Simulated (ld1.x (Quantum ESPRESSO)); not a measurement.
Ho: pseudopotential generation

System: holmium (Ho, Z = 67), core [Xe], reference valence 4f11 5d0 6s2 6p0, valence charge 13.
Method: PAW potential, PBE, scalar-relativistic, made with ld1.x (Quantum ESPRESSO) 7.5.

Input file:
```
 &input
   title='Ho', zed=67., rel=1, dft='PBE', iswitch=3,
   config='[Xe] 4f11 5d0 6s2 6p0',
   nld=4, rlderiv=4.65, eminld=-2.0, emaxld=5.0, deld=0.02
 /
 &inputp
   pseudotype=3, lpaw=.true., tm=.true., lloc=-1, rcloc=3.05,
   nlcc=.true., new_core_ps=.true., rcore=0.65,
   which_augfun='BESSEL', rmatch_augfun=0.55,
   file_pseudopw='Ho.UPF', file_wfcaegen='ae.wfc', file_wfcncgen='nc.wfc', file_beta='beta', file_chi='chi', file_wfcusgen='us.wfc'
 /
8
6S  1  0   2.00   0.00  2.60  3.55  0.0
6S  1  0   0.00   1.20  2.60  3.55  0.0
6P  2  1   0.00   0.00  3.40  4.30  0.0
6P  2  1   0.00   4.35  3.40  4.30  0.0
5D  3  2   0.00   0.00  2.90  4.00  0.0
5D  3  2   0.00   4.20  2.90  4.00  0.0
4F  4  3  11.00   0.00  0.55  0.75  0.0
4F  4  3   0.00   0.35  0.55  0.75  0.0
 &test
   configts(1)='4f11 5d0 6s2 6p0'
 /
```

Hardware: 1 CPU thread, shared host.

Command:
```bash
ld1.x < Ho.in > Ho.out
```

The program's output:
```
     Program LD1 v.7.5
     --------------------------- All-electron run ----------------------------

     Ho
     scalar relativistic calculation

     atomic number is 67.00
     dft =PBE   lsd =0 sic =0 latt =0  beta=0.20 tr2=1.0E-14
     Exchange-correlation= PBE
                           (   1   4   3   4   0   0   0)
     mesh =1265 r(mesh) =  99.01857 a.u. xmin = -7.00 dx = 0.01250
     1 Ry =  13.60569312 eV, c = 137.03599908

     n l     nl                  e(Ry)          e(Ha)          e(eV)
     1 0     1S 1( 2.00)     -4079.2450     -2039.6225    -55500.9551
     2 0     2S 1( 2.00)      -682.3114      -341.1557     -9283.3201
     2 1     2P 1( 6.00)      -604.4129      -302.2064     -8223.4560
     3 0     3S 1( 2.00)      -152.3901       -76.1951     -2073.3734
     3 1     3P 1( 6.00)      -128.5900       -64.2950     -1749.5567
     4 0     4S 1( 2.00)       -30.0998       -15.0499      -409.5280
     4 1     4P 1( 6.00)       -22.2694       -11.1347      -302.9907
     3 2     3D 1(10.00)       -98.4148       -49.2074     -1339.0017
     5 0     5S 1( 2.00)        -3.7025        -1.8513       -50.3753
     5 1     5P 1( 6.00)        -1.9011        -0.9505       -25.8656
     4 2     4D 1(10.00)       -11.6975        -5.8488      -159.1532
     4 3     4F 1(11.00)        -0.2309        -0.1155        -3.1421
     5 2     5D 1( 0.00)        -0.0766        -0.0383        -1.0416
     6 0     6S 1( 2.00)        -0.2784        -0.1392        -3.7880
     6 1     6P 1( 0.00)        -0.0843        -0.0421        -1.1463

     final scf error:  9.4E-15 reached in  24 iterations

     Etot =  -25232.704068 Ry,  -12616.352034 Ha, -343308.428208 eV

     Ekin =   27292.082600 Ry,   13646.041300 Ha,  371327.700541 eV
     Encl =  -61840.447780 Ry,  -30920.223890 Ha, -841382.155079 eV
     Eh   =    9856.161961 Ry,    4928.080980 Ha,  134099.915006 eV
     Exc  =    -540.500848 Ry,    -270.250424 Ha,   -7353.888677 eV

     normalization and overlap integrals

     s(1S/1S) =  1.000000  <r> =   0.0207  <r2> =    0.0006  r(max) =   0.0132
     s(2S/2S) =  1.000000  <r> =   0.0881  <r2> =    0.0092  r(max) =   0.0749
     s(2P/2P) =  1.000000  <r> =   0.0781  <r2> =    0.0074  r(max) =   0.0605
     s(3S/3S) =  1.000000  <r> =   0.2298  <r2> =    0.0604  r(max) =   0.2113
     s(3P/3P) =  1.000000  <r> =   0.2289  <r2> =    0.0607  r(max) =   0.2086
     s(4S/4S) =  1.000000  <r> =   0.5188  <r2> =    0.3038  r(max) =   0.4821
     s(4P/4P) =  1.000000  <r> =   0.5501  <r2> =    0.3443  r(max) =   0.5068
     s(3D/3D) =  1.000000  <r> =   0.2079  <r2> =    0.0507  r(max) =   0.1687
     s(5S/5S) =  1.000000  <r> =   1.2768  <r2> =    1.8375  r(max) =   1.1420
     s(5P/5P) =  1.000000  <r> =   1.5214  <r2> =    2.6430  r(max) =   1.2941
     s(4D/4D) =  1.000000  <r> =   0.5964  <r2> =    0.4131  r(max) =   0.5261
     s(4F/4F) =  1.000001  <r> =   0.8561  <r2> =    1.0316  r(max) =   0.5261
     s(5D/5D) =  1.000000  <r> =   3.5967  <r2> =   16.9538  r(max) =   2.1071
     s(6S/6S) =  1.000000  <r> =   4.0657  <r2> =   18.8738  r(max) =   3.4308
     s(6P/6P) =  1.000000  <r> =   5.9222  <r2> =   40.6555  r(max) =   4.7484

     ------------------------ End of All-electron run ------------------------

     --------------------- Generating PAW atomic setup --------------------

      Generating local potential from pseudized AE potential:
      Matching radius rcloc =   3.0500

      Local pseudo, rcloc= 3.066 Estimated cut-off energy=     2.56 Ry

      Computing core charge for nlcc:

       r > 0.65 : true rho core
      Core charge pseudized with two Bessel functions
      Integrated core pseudo-charge :  35.56
      Wfc-us  6S rcutus= 3.562  Estimated cut-off energy=     9.77 Ry
      Wfc-us  6S rcutus= 3.562  Estimated cut-off energy=     6.97 Ry
      Wfc-us  6P rcutus= 4.351  Estimated cut-off energy=     3.88 Ry
      Wfc-us  6P rcutus= 4.351  Estimated cut-off energy=     6.72 Ry
      Wfc-us  5D rcutus= 4.036  Estimated cut-off energy=     7.02 Ry
      Wfc-us  5D rcutus= 4.036  Estimated cut-off energy=     6.46 Ry
      Wfc-us  4F rcutus= 0.756  Estimated cut-off energy=   271.60 Ry
      Wfc-us  4F rcutus= 0.756  Estimated cut-off energy=   273.74 Ry

     Required augmentation: BESSEL   radius:    0.550000
     Suggested rho cutoff for augmentation: 505.33 Ry

 %%%%%%%%%%%%%%%%%%%%%%%%%%%%%%%%%%%%%%%%%%%%%%%%%%%%%%%%%%%%%%%%%%%%%%%%%%%%%%
     Error in routine new_paw_hamiltonian (1):
     negative rho
 %%%%%%%%%%%%%%%%%%%%%%%%%%%%%%%%%%%%%%%%%%%%%%%%%%%%%%%%%%%%%%%%%%%%%%%%%%%%%%

     stopping ...
```

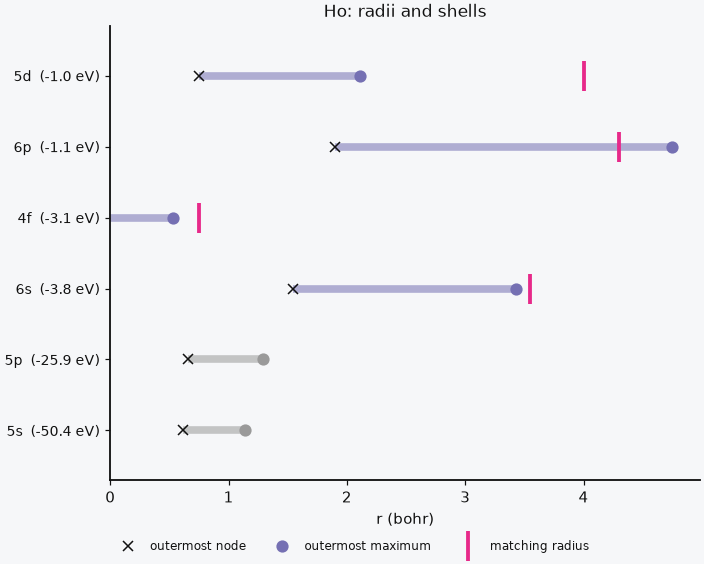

Figure 1. Outer shells of the all-electron reference atom: each bar runs from the outermost node (or the nucleus) to the outermost maximum of u(r); the tick is the radius chosen for the pseudo-wave. Shells without a tick have no pseudo-wave of their own. Levels, nodes and maxima are from ld1.x, scalar-relativistic.

- Radii against the shells: 6s: 3.55 bohr, outside the maximum; 4f: 0.75 bohr, outside the maximum; 6p: 4.30 bohr, between node and maximum; 5d: 4.00 bohr, outside the maximum.

What the run reported:

| quantity | value |
| --- | --- |
| outcome | ended with an error |
| wall time | 0.73 s |

Diagnosis:

The generator stopped with the message “new_paw_hamiltonian: negative rho”. In words: the spherical valence density built from the smooth waves and the augmentation charge turned negative at some radius.
